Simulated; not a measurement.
# SbW2: one candidate structure, part 2 of 3

Aim: relax SbW2 from this start, Hg2Rh type (P4/mmm, No. 123), and see where it ends.

DFT PBE, scalar-relativistic, plane waves, PAW. The steps go on from the part before.

### Step 4. The relaxation

Contents of input.yaml:

```yaml
crystal:
  lattice:
    - [3.7556280519, 0.0, 0.0]
    - [0.0, 3.7556280519, 0.0]
    - [0.0, 0.0, 4.431680504]
  atoms:
    - { symbol: Sb, position: [0.0, 0.0, 0.0] }
    - { symbol: W, position: [0.0, 0.5, 0.5] }
    - { symbol: W, position: [0.5, 0.0, 0.5] }
basis:
  ecutwfc: 420
kpoints:
  mp_grid: { grid: [12, 12, 10] }
hamiltonian:
  xc: pbe
scf:
  occupations: { method: gaussian, width: 0.1 }
output:
  forces: true
  stress: true
  eigenvalues: true
relax:
  adjacent_minimum: "off"
  f_tol: 0.01
  max_steps: 80
  cell: { stress_tol: 0.05 }
```

The run is started by

```console
$ dft run input.yaml --threads 1 --pin off --max-ram 2560MiB --backend cpu --events-out ev --progress --plain --runs-dir out
```

Log:

```text
Warning: RAYON_NUM_THREADS=1 ignored (pool sized by the plan → 1); use --threads N
Engine: dft, x86_64-unknown-linux-gnu
Pseudopotentials: kind: paw
Pseudopotential: Sb, paw, valence charge 15, recommended cutoff 420 eV (normal), Sb.paw
Pseudopotential: W, paw, valence charge 14, recommended cutoff 420 eV (normal), W.paw
Functional definition: PBE
  parameter kappa = 0.804
  parameter beta = 0.06672455060314922
  exchange = pbe_x(kappa = kappa, mu = beta*pi^2/3)
  correlation = pbe_c(beta = beta)
Crystal: 3 atoms, lattice volume = 62.508 Å³
Basis set: ecut = 420 eV, 1223 PW (Γ), exchange–correlation on 54×54×60 points (8 copies of the dense FFT grid, shifted against one another)
Bands: 26, of which v1, the nominal top of the filled ones, is band 22 counted from 1 (21 counted from 0)
Symmetry: 16 space group operations
Space group: P4/mmm (ITA 123), of the structure as read, at distance tolerance 4.0e-5 Å
k-points: 168 of 1440
Non-local potential: Sb, projectors of the file, l = 0: 2, l = 1: 2, l = 2: 2, l = 3: 2
Non-local potential: W, projectors of the file, l = 0: 3, l = 1: 2, l = 2: 2, l = 3: 1
PAW form: soft (Blöchl's): semilocal exchange-correlation on the pseudo side does not see the compensation charge
PAW one-centre angular grid: Sb, 590 points (default); XC on 64 Gauss nodes
PAW one-centre angular grid: W, 590 points (default); XC on 64 Gauss nodes
Initial density: superposition of atomic densities (neutral atoms: chi_scale 0, normalization atom), corrected by the library's trained network
Initial wavefunctions: pseudopotential atomic-orbital guess
Functional: x = pbe(κ = 0.804, μ = 0.2195149727645171), c = pbe(β = 0.06672455060314922)
SCF iter   1: F=—  HF=-27251.170510 eV  |F-HF|=—  |Δ(HF+E_count)|=         —  Δρ=7.94e-3  dr2=3.48e-2  ethr=1.77e-3  ⟨swp⟩=5.7  Hψ=19514  notcnv=0
preconditioner: auto → LDOS  [metal: Δε(μ)=0.005 eV  Ē_g=5.497 eV  σ=0.100 eV  W_gap=0.03  n_scr=18 (ndim 8)  ℏωp=19.4 eV  f_vac=0.017  D(μ)=2.93/eV (n_scr^D=28)  β→1.0]
SCF iter   2: F=—  HF=-27251.167080 eV  |F-HF|=—  |Δ(HF+E_count)|=   3.43e-3  Δρ=4.19e-3  dr2=9.56e-3  ethr=8.10e-5  ⟨swp⟩=2.1  Hψ=9708  notcnv=0  defer=23
SCF iter   3: F=—  HF=-27251.163982 eV  |F-HF|=—  |Δ(HF+E_count)|=   3.10e-3  Δρ=5.17e-4  dr2=1.33e-4  ethr=2.22e-5  ⟨swp⟩=3.0  Hψ=8168  notcnv=0  defer=23
SCF iter   4: F=—  HF=-27251.164090 eV  |F-HF|=—  |Δ(HF+E_count)|=   1.08e-4  Δρ=1.09e-4  dr2=1.03e-5  ethr=3.09e-7  ⟨swp⟩=2.9  Hψ=7979  notcnv=0  defer=23
SCF iter   5: F=—  HF=-27251.164070 eV  |F-HF|=—  |Δ(HF+E_count)|=   1.97e-5  Δρ=2.72e-5  dr2=3.98e-7  ethr=2.38e-8  ⟨swp⟩=2.0  Hψ=6596  notcnv=0  defer=22
SCF iter   6: F=-27251.164070 eV  HF=-27251.164070 eV  |F-HF|=1.56e-9  |Δ(HF+E_count)|=   2.53e-8  Δρ=4.83e-6  dr2=1.39e-8  ethr=2.33e-10  ⟨swp⟩=7.0  Hψ=19094  notcnv=0
SCF 1 converged in 6 iterations: F = -27251.164070 eV  dr2 = 1.39e-8
relax step   1: F+E_penalty+E_count = -27251.16407045 eV  Δ(F+E_penalty+E_count) = +0.000e0 eV  max|allowed force component| = 1.578e-29 eV/Å  Δτ_max = 0.0000 Å  P = -0.682 GPa  Ω = 62.508 Å³  (6 SCF iters, dr2 threshold 1.00e-7 eV, accepted)
Crystal: 3 atoms, lattice volume = 62.025 Å³
Basis set: ecut = 420 eV, 1231 PW (Γ), exchange–correlation on 54×54×60 points (8 copies of the dense FFT grid, shifted against one another)
Initial density: handed on by an earlier stage of this run
Initial wavefunctions: those handed on with the density
iter 1 solved again at ethr=1.41e-5 eV; its pass at ethr=3.10e-3 eV (dr2=6.05e-3 eV) is discarded
SCF iter   1: F=—  HF=-27251.165950 eV  |F-HF|=—  |Δ(HF+E_count)|=         —  Δρ=2.16e-3  dr2=6.54e-3  ethr=1.41e-5  ⟨swp⟩=1.9  Hψ=24533  notcnv=0
preconditioner: auto → Kerker (q_TF=auto, 2.567 Å⁻¹)  [metal: Δε(μ)=0.005 eV  Ē_g=5.566 eV  σ=0.100 eV  W_gap=0.03  n_scr=18 (ndim 8)  ℏωp=19.4 eV  f_vac=0.008  D(μ)=3.19/eV (n_scr^D=28)]
SCF iter   2: F=—  HF=-27251.165295 eV  |F-HF|=—  |Δ(HF+E_count)|=   6.56e-4  Δρ=1.35e-3  dr2=2.78e-3  ethr=1.41e-5  ⟨swp⟩=1.0  Hψ=4373  notcnv=0
SCF iter   3: F=—  HF=-27251.164771 eV  |F-HF|=—  |Δ(HF+E_count)|=   5.23e-4  Δρ=1.94e-4  dr2=3.11e-5  ethr=6.47e-6  ⟨swp⟩=2.0  Hψ=5576  notcnv=0
SCF iter   4: F=—  HF=-27251.164764 eV  |F-HF|=—  |Δ(HF+E_count)|=   7.07e-6  Δρ=5.65e-5  dr2=3.99e-6  ethr=7.24e-8  ⟨swp⟩=2.1  Hψ=5917  notcnv=0
SCF iter   5: F=—  HF=-27251.164766 eV  |F-HF|=—  |Δ(HF+E_count)|=   1.37e-6  Δρ=2.17e-5  dr2=5.60e-7  ethr=9.27e-9  ⟨swp⟩=2.0  Hψ=5497  notcnv=0
SCF iter   6: F=-27251.164766 eV  HF=-27251.164766 eV  |F-HF|=4.57e-9  |Δ(HF+E_count)|=   3.32e-7  Δρ=5.51e-6  dr2=2.88e-8  ethr=6.98e-10  ⟨swp⟩=5.8  Hψ=16647  notcnv=0
the search or the solves at the SCF's close seem to have found levels that the self-consistency loop had missed (the run counts 1). By its estimate they hold under 1e-12 electrons; where the run keeps them, the occupations were computed again with them
SCF 2 converged in 6 iterations: F = -27251.164766 eV  dr2 = 2.88e-8
relax step   2: F+E_penalty+E_count = -27251.16476584 eV  Δ(F+E_penalty+E_count) = -6.954e-4 eV  max|allowed force component| = 4.207e-30 eV/Å  Δτ_max = 0.0000 Å  P = +1.318 GPa  Ω = 62.025 Å³  energy of the carried Pulay correction = +1.768e-4 eV  (6 SCF iters, dr2 threshold 3.00e-7 eV, accepted)
Crystal: 3 atoms, lattice volume = 62.521 Å³
iter 1 solved again at ethr=5.43e-6 eV; its pass at ethr=3.10e-3 eV (dr2=2.33e-3 eV) is discarded
SCF iter   1: F=—  HF=-27251.171661 eV  |F-HF|=—  |Δ(HF+E_count)|=         —  Δρ=1.13e-3  dr2=2.19e-3  ethr=5.43e-6  ⟨swp⟩=2.1  Hψ=23929  notcnv=0
preconditioner: auto → LDOS  [metal: Δε(μ)=0.002 eV  Ē_g=5.521 eV  σ=0.100 eV  W_gap=0.01  n_scr=18 (ndim 8)  ℏωp=19.4 eV  f_vac=0.010  D(μ)=3.19/eV (n_scr^D=28)  β→1.0]
SCF iter   2: F=—  HF=-27251.171240 eV  |F-HF|=—  |Δ(HF+E_count)|=   4.21e-4  Δρ=5.03e-4  dr2=1.13e-4  ethr=5.09e-6  ⟨swp⟩=2.0  Hψ=5648  notcnv=0
preconditioner: auto → Kerker (q_TF=auto, 2.563 Å⁻¹)  [metal: Δε(μ)=0.002 eV  Ē_g=5.515 eV  σ=0.100 eV  W_gap=0.01  n_scr=18 (ndim 8)  ℏωp=19.4 eV  f_vac=0.010  D(μ)=3.20/eV (n_scr^D=28)  β→0.5]
SCF iter   3: F=—  HF=-27251.171202 eV  |F-HF|=—  |Δ(HF+E_count)|=   3.77e-5  Δρ=1.63e-4  dr2=1.15e-5  ethr=2.64e-7  ⟨swp⟩=2.4  Hψ=6756  notcnv=0
SCF iter   4: F=—  HF=-27251.171203 eV  |F-HF|=—  |Δ(HF+E_count)|=   6.09e-7  Δρ=3.58e-5  dr2=6.73e-7  ethr=2.69e-8  ⟨swp⟩=2.5  Hψ=7282  notcnv=0
iter 5 did not close the SCF: its close was put off for the readings that it lacked (scf_convergence_deferred on its scf_iter line)
SCF iter   5: F=-27251.171203 eV  HF=-27251.171203 eV  |F-HF|=2.17e-8  |Δ(HF+E_count)|=   8.11e-8  Δρ=9.28e-6  dr2=7.93e-8  ethr=1.57e-9  ⟨swp⟩=2.0  Hψ=6285  notcnv=0
SCF iter   6: F=-27251.171203 eV  HF=-27251.171203 eV  |F-HF|=6.69e-9  |Δ(HF+E_count)|=   2.51e-8  Δρ=3.51e-6  dr2=1.52e-8  ethr=1.84e-10  ⟨swp⟩=2.7  Hψ=14507  notcnv=0
SCF 3 converged in 6 iterations: F = -27251.171203 eV  dr2 = 1.52e-8
relax step   3: F+E_penalty+E_count = -27251.17120314 eV  Δ(F+E_penalty+E_count) = -6.437e-3 eV  max|allowed force component| = 3.734e-29 eV/Å  Δτ_max = 0.0000 Å  P = -0.330 GPa  Ω = 62.521 Å³  energy of the carried Pulay correction = +4.462e-6 eV  (6 SCF iters, dr2 threshold 3.00e-7 eV, accepted)
Crystal: 3 atoms, lattice volume = 62.302 Å³
iter 1 solved again at ethr=1.52e-7 eV; its pass at ethr=3.10e-3 eV (dr2=6.55e-5 eV) is discarded
SCF iter   1: F=—  HF=-27251.171360 eV  |F-HF|=—  |Δ(HF+E_count)|=         —  Δρ=2.04e-4  dr2=6.22e-5  ethr=1.52e-7  ⟨swp⟩=3.0  Hψ=23362  notcnv=0
preconditioner: auto → Kerker (q_TF=auto, 2.565 Å⁻¹)  [metal: Δε(μ)=0.002 eV  Ē_g=5.530 eV  σ=0.100 eV  W_gap=0.01  n_scr=18 (ndim 8)  ℏωp=19.4 eV  f_vac=0.009  D(μ)=3.20/eV (n_scr^D=28)]
SCF iter   2: F=—  HF=-27251.171336 eV  |F-HF|=—  |Δ(HF+E_count)|=   2.47e-5  Δρ=1.23e-4  dr2=2.39e-5  ethr=1.45e-7  ⟨swp⟩=1.3  Hψ=4414  notcnv=0
SCF iter   3: F=—  HF=-27251.171331 eV  |F-HF|=—  |Δ(HF+E_count)|=   4.52e-6  Δρ=2.65e-5  dr2=1.06e-6  ethr=5.57e-8  ⟨swp⟩=2.0  Hψ=5470  notcnv=0
iter 4 did not close the SCF: its close was put off for the readings that it lacked (scf_convergence_deferred on its scf_iter line)
SCF iter   4: F=-27251.171331 eV  HF=-27251.171331 eV  |F-HF|=2.05e-8  |Δ(HF+E_count)|=   4.42e-8  Δρ=1.04e-5  dr2=1.29e-7  ethr=2.46e-9  ⟨swp⟩=2.0  Hψ=5594  notcnv=0
iter 5 did not close the SCF: its close was put off for the readings that it lacked (scf_convergence_deferred on its scf_iter line)
SCF iter   5: F=-27251.171331 eV  HF=-27251.171331 eV  |F-HF|=9.20e-9  |Δ(HF+E_count)|=   3.70e-8  Δρ=3.75e-6  dr2=1.36e-8  ethr=3.00e-10  ⟨swp⟩=2.0  Hψ=6370  notcnv=0
SCF iter   6: F=-27251.171331 eV  HF=-27251.171331 eV  |F-HF|=8.62e-10  |Δ(HF+E_count)|=   1.08e-8  Δρ=1.04e-6  dr2=9.54e-10  ethr=3.16e-11  ⟨swp⟩=1.8  Hψ=11500  notcnv=0
the search or the solves at the SCF's close seem to have found levels that the self-consistency loop had missed (the run counts 1). By its estimate they hold under 1e-12 electrons; where the run keeps them, the occupations were computed again with them
SCF 4 converged in 6 iterations: F = -27251.171331 eV  dr2 = 9.54e-10
relax step   4: F+E_penalty+E_count = -27251.17133125 eV  Δ(F+E_penalty+E_count) = -1.281e-4 eV  max|allowed force component| = 1.269e-29 eV/Å  Δτ_max = 0.0000 Å  P = +0.199 GPa  Ω = 62.302 Å³  energy of the carried Pulay correction = +7.637e-5 eV  (6 SCF iters, dr2 threshold 2.92e-7 eV, accepted)
Crystal: 3 atoms, lattice volume = 62.387 Å³
iter 1 solved again at ethr=1.94e-8 eV; its pass at ethr=3.10e-3 eV (dr2=8.34e-6 eV) is discarded
SCF iter   1: F=—  HF=-27251.171402 eV  |F-HF|=—  |Δ(HF+E_count)|=         —  Δρ=8.36e-5  dr2=6.21e-6  ethr=1.94e-8  ⟨swp⟩=3.0  Hψ=24421  notcnv=0
preconditioner: auto → Kerker (q_TF=auto, 2.564 Å⁻¹)  [metal: Δε(μ)=0.007 eV  Ē_g=5.526 eV  σ=0.100 eV  W_gap=0.04  n_scr=18 (ndim 8)  ℏωp=19.4 eV  f_vac=0.009  D(μ)=3.20/eV (n_scr^D=28)]
SCF iter   2: F=—  HF=-27251.171385 eV  |F-HF|=—  |Δ(HF+E_count)|=   1.74e-5  Δρ=5.11e-5  dr2=2.41e-6  ethr=1.44e-8  ⟨swp⟩=1.3  Hψ=4411  notcnv=0
iter 3 did not close the SCF: its close was put off for the readings that it lacked (scf_convergence_deferred on its scf_iter line)
SCF iter   3: F=-27251.171384 eV  HF=-27251.171384 eV  |F-HF|=1.97e-8  |Δ(HF+E_count)|=   2.32e-7  Δρ=1.00e-5  dr2=1.27e-7  ethr=5.61e-9  ⟨swp⟩=2.0  Hψ=5428  notcnv=0
iter 4 did not close the SCF: its close was put off for the readings that it lacked (scf_convergence_deferred on its scf_iter line)
SCF iter   4: F=-27251.171384 eV  HF=-27251.171384 eV  |F-HF|=2.12e-9  |Δ(HF+E_count)|=  4.77e-10  Δρ=3.82e-6  dr2=1.90e-8  ethr=2.96e-10  ⟨swp⟩=2.0  Hψ=5446  notcnv=0
iter 5 did not close the SCF: its close was put off for the readings that it lacked (scf_convergence_deferred on its scf_iter line)
SCF iter   5: F=-27251.171384 eV  HF=-27251.171384 eV  |F-HF|=1.23e-9  |Δ(HF+E_count)|=   4.40e-9  Δρ=1.48e-6  dr2=2.02e-9  ethr=4.41e-11  ⟨swp⟩=2.0  Hψ=6145  notcnv=0
SCF iter   6: F=-27251.171384 eV  HF=-27251.171384 eV  |F-HF|=1.24e-10  |Δ(HF+E_count)|=   1.47e-9  Δρ=3.77e-7  dr2=1.14e-10  ethr=4.70e-12  ⟨swp⟩=1.2  Hψ=10909  notcnv=0
SCF 5 converged in 6 iterations: F = -27251.171384 eV  dr2 = 1.14e-10
relax step   5: F+E_penalty+E_count = -27251.17138434 eV  Δ(F+E_penalty+E_count) = -5.309e-5 eV  max|allowed force component| = 1.055e-29 eV/Å  Δτ_max = 0.0000 Å  P = +0.002 GPa  Ω = 62.387 Å³  energy of the carried Pulay correction = +4.845e-5 eV  (6 SCF iters, dr2 threshold 2.44e-7 eV, accepted)
Basis set: ecut = 420 eV, 1223 PW (Γ), exchange–correlation on 50×50×60 points (8 copies of the dense FFT grid, shifted against one another)
Initial wavefunctions: pseudopotential atomic-orbital guess (no wavefunctions were taken with the density)
iter 1 solved again at ethr=5.94e-9 eV; its pass at ethr=3.10e-3 eV (dr2=2.56e-6 eV) is discarded
SCF iter   1: F=—  HF=-27251.171354 eV  |F-HF|=—  |Δ(HF+E_count)|=         —  Δρ=3.92e-5  dr2=6.15e-8  ethr=5.94e-9  ⟨swp⟩=4.1  Hψ=34640  notcnv=0
preconditioner: auto → Kerker (q_TF=auto, 2.564 Å⁻¹)  [metal: Δε(μ)=0.006 eV  Ē_g=5.526 eV  σ=0.100 eV  W_gap=0.04  n_scr=18 (ndim 8)  ℏωp=19.4 eV  f_vac=0.009  D(μ)=3.20/eV (n_scr^D=28)]
SCF iter   2: F=—  HF=-27251.171333 eV  |F-HF|=—  |Δ(HF+E_count)|=   2.10e-5  Δρ=2.02e-5  dr2=1.66e-8  ethr=1.43e-10  ⟨swp⟩=2.2  Hψ=7258  notcnv=0
SCF iter   3: F=—  HF=-27251.171334 eV  |F-HF|=—  |Δ(HF+E_count)|=   1.07e-6  Δρ=7.27e-7  dr2=1.22e-10  ethr=3.85e-11  ⟨swp⟩=2.4  Hψ=6679  notcnv=0
iter 4 did not close the SCF: its close was put off for the readings that it lacked (scf_convergence_deferred on its scf_iter line)
SCF iter   4: F=-27251.171334 eV  HF=-27251.171334 eV  |F-HF|=3.27e-11  |Δ(HF+E_count)|=  3.27e-11  Δρ=1.75e-7  dr2=1.14e-11  ethr=1.00e-12  ⟨swp⟩=1.5  Hψ=5057  notcnv=0
iter 5 did not close the SCF: its close was put off for the readings that it lacked (scf_convergence_deferred on its scf_iter line)
SCF iter   5: F=-27251.171334 eV  HF=-27251.171334 eV  |F-HF|=1.82e-11  |Δ(HF+E_count)|=  2.18e-11  Δρ=5.01e-8  dr2=2.85e-12  ethr=1.00e-12  ⟨swp⟩=1.0  Hψ=4368  notcnv=0
iter 6 did not close the SCF: its close was put off for the readings that it lacked (scf_convergence_deferred on its scf_iter line)
SCF iter   6: F=-27251.171334 eV  HF=-27251.171334 eV  |F-HF|=1.09e-11  |Δ(HF+E_count)|=  1.46e-11  Δρ=2.14e-8  dr2=6.24e-13  ethr=1.00e-12  ⟨swp⟩=1.0  Hψ=4368  notcnv=0
iter 7 did not close the SCF: its close was put off for the readings that it lacked (scf_convergence_deferred on its scf_iter line)
SCF iter   7: F=-27251.171334 eV  HF=-27251.171334 eV  |F-HF|=0.00e0  |Δ(HF+E_count)|=  1.09e-11  Δρ=6.36e-9  dr2=3.32e-14  ethr=1.00e-12  ⟨swp⟩=1.0  Hψ=4368  notcnv=0
SCF iter   8: F=-27251.171334 eV  HF=-27251.171334 eV  |F-HF|=0.00e0  |Δ(HF+E_count)|=  7.28e-12  Δρ=1.65e-9  dr2=3.29e-15  ethr=1.00e-12  ⟨swp⟩=3.4  Hψ=13221  notcnv=0
SCF 6 converged in 8 iterations: F = -27251.171334 eV  dr2 = 3.29e-15
relax step   6: F+E_penalty+E_count = -27251.17133392 eV  Δ(F+E_penalty+E_count) = +5.042e-5 eV  max|allowed force component| = 9.926e-30 eV/Å  Δτ_max = 0.0000 Å  P = +0.002 GPa  Ω = 62.387 Å³  stress off target by 8.11e-3 GPa  SCF on the basis re-selected at this cell (its energy is not comparable with the rows above)  (8 SCF iters)
basis re-selected at this cell: Δ(F+E_penalty+E_count) = +5.042e-5 eV, ΔP = +0.000 GPa vs the last step (what re-selecting the basis moved, of the pressure what is left beyond the Pulay correction that the steps carried, after the strain that the cell walked since its last selection, with what the two solves' SCF thresholds leave and, on support functions, any second-order correction that the steps lacked; it is no measure of the basis error at this ecutwfc). The dense FFT grid was sized anew with the basis: this SCF ran on 25×25×30 points, the steps before it on 27×27×30, so part of this shift can come from that change (see relax.cell in the input reference). This SCF's stress stands 8.11e-3 GPa from its target on what of the cell is left free (relax.cell.stress_tol is 5.00e-2 GPa) and its largest allowed force component is 9.93e-30 eV/Å (relax.f_tol is 1.00e-2 eV/Å): within both
SCF converged after 8 iterations
Free energy (F): -27251.171334 eV
Harris-Foulkes:  -27251.171334 eV  (|F-HF|=0.00e0)
Internal energy: -27251.155319 eV  (E = F + TS)
E sigma→0 (E₀):  -27251.163326 eV
Entropy (-TS):   -0.016015 eV (-5.338 meV/atom)
Fermi energy:    16.242306 eV
--- Per-component energies (eV) ---
  E_band       = -414.723726
  E_kinetic    = 1106.256283
  E_local      = -3187.680411  (includes V_loc(G=0)·N_el)
  E_nonlocal   = 370.375231
  E_hartree    = 1309.054705
  E_xc         = -670.062287
  E_vxc        = -571.187010  (∫ρ·V_xc dr)
  E_paw        = -21704.335661  (= ΣΔE_a)
  E_vpaw       = -750.597114  (= ΣTr[D̂ρ^β])
  E_aug_tail   = -0.000117  (compensation charges beyond the density's cutoff)
  E_ewald      = -4474.763061
  E_smearing   = -0.016015  (= −TS)
  E_closure    = -0.000000  (closes the sum)
  Σ components = -27251.171334   (vs F -27251.171334, Δ=0.00e0)
--- Forces (eV/Å), atoms counted from 1 ---
  atom   1  Sb    -0.00000000    -0.00000000     0.00000000
  atom   2  W      0.00000000     0.00000000     0.00000000
  atom   3  W      0.00000000     0.00000000     0.00000000
  max |Σ_I F_I| component: 1.86e-29 eV/Å
--- Stress (GPa, compression-positive) ---
       -0.000697       0.000000       0.000000
        0.000000      -0.000697       0.000000
        0.000000       0.000000       0.008111
  P = ⅓ Tr σ = 0.0022 GPa (0.022 kbar)
--- Band table (eV; the first three rows and the last of 168) ---
  k-point 0: bands = ["-57.7993", "-57.6125", "-22.5013", "-22.5013", "-22.1985", "-21.9127", "-21.4144", "-21.4144", "-13.0597", "-13.0411", "-13.0411", "-13.0371", "-13.0193", "4.2884", "10.9880", "11.1579", "12.2508", "13.3284", "14.1959", "14.1959", "15.8945", "16.2176", "16.2176", "18.6634", "18.6634", "19.0390"]
  k-point 1: bands = ["-57.7993", "-57.6125", "-22.5015", "-22.5015", "-22.1993", "-21.9132", "-21.4145", "-21.4145", "-13.0591", "-13.0402", "-13.0402", "-13.0364", "-13.0192", "4.3768", "10.6782", "11.1414", "12.2510", "13.4139", "13.9200", "13.9200", "15.9853", "16.6331", "16.6331", "18.6561", "18.6561", "19.3762"]
  k-point 2: bands = ["-57.7993", "-57.6124", "-22.5018", "-22.5018", "-22.2013", "-21.9143", "-21.4146", "-21.4146", "-13.0575", "-13.0376", "-13.0376", "-13.0345", "-13.0192", "4.6350", "9.9059", "11.1570", "12.2517", "13.4334", "13.4334", "13.5607", "16.2468", "17.4994", "17.4994", "18.6773", "18.6773", "20.1774"]
  k-point 167: bands = ["-57.7047", "-57.7047", "-22.7476", "-22.5820", "-22.0535", "-22.0535", "-21.3718", "-21.2406", "-13.0470", "-13.0470", "-13.0319", "-13.0219", "-13.0215", "6.3434", "12.3110", "12.3110", "12.6147", "12.9211", "13.1160", "13.1160", "15.8906", "15.8906", "16.8207", "17.3643", "17.3643", "17.7612"]
--- Relaxed structure (5 steps of the walk, 5 accepted, 1 SCFs on fresh bases) ---
  F+E_penalty+E_count = -27251.17133392 eV   max|allowed force component| = 9.926e-30 eV/Å   (the final SCF, on the basis selected at the relaxed cell)
  cell:  # Å, volume = 62.3875 Å³
    - [3.7315673949151367, 3.630853617973988e-34, 0.0]
    - [3.630853617973988e-34, 3.7315673949151367, 0.0]
    - [0.0, 0.0, 4.4803811160635885]
  atoms:
    - { symbol: Sb, position: [-8.65369716127575e-35, 1.6292454532031506e-35, 0.0] }
    - { symbol: W, position: [5.448624138581027e-35, 0.5, 0.49999999999999994] }
    - { symbol: W, position: [0.5, 4.273430696926306e-36, 0.49999999999999994] }
```

It took 2.2 min on 1 thread of AMD EPYC 7R43 (Zen 3), shared host; peak memory 0.55 GiB.

The steps of the relaxation:

```
step  E - E(step 1) (eV/cell)  largest force component (eV/Å)  pressure (GPa)  volume (Å³)
   1                   0.0000                          0.0000           -0.68        62.51
   2                  -0.0007                          0.0000            1.32        62.02
   3                  -0.0071                          0.0000           -0.33        62.52
   4                  -0.0073                          0.0000            0.20        62.30
   5                  -0.0073                          0.0000            0.00        62.39
   6                  -0.0073                          0.0000            0.00        62.39
```

Step 1 is the start. Step 6 repeats the geometry before it on a plane-wave basis chosen anew for that cell, so its energy need not be comparable with the rows above.

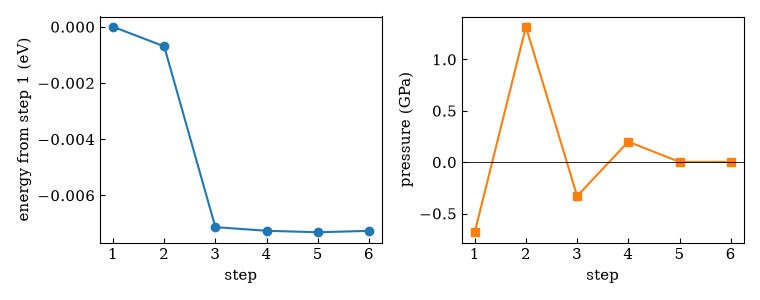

Energy and pressure along the relaxation.

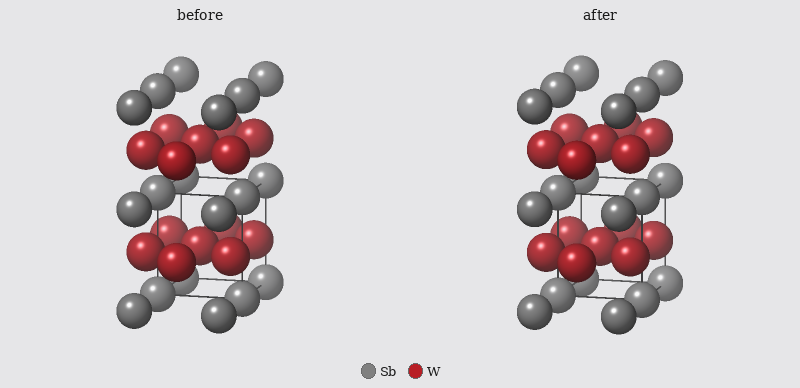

The structure before (left) and after (right) the relaxation, drawn at the same scale. The change is too small to see at this scale.

|  | before | after | change |
| --- | --- | --- | --- |
| a (Å) | 3.756 | 3.732 | -0.6 % |
| b (Å) | 3.756 | 3.732 | -0.6 % |
| c (Å) | 4.432 | 4.480 | +1.1 % |
| volume (Å³/atom) | 20.84 | 20.80 | -0.2 % |
| shortest distance (Å) | 2.656 | 2.639 | -0.6 % |
| space group (0.01 Å) | P4/mmm | P4/mmm | same |

Forces and stress were held to the start's 16 operations: a distortion of lower symmetry was not tested.

(Continued in part 3 of 3.)
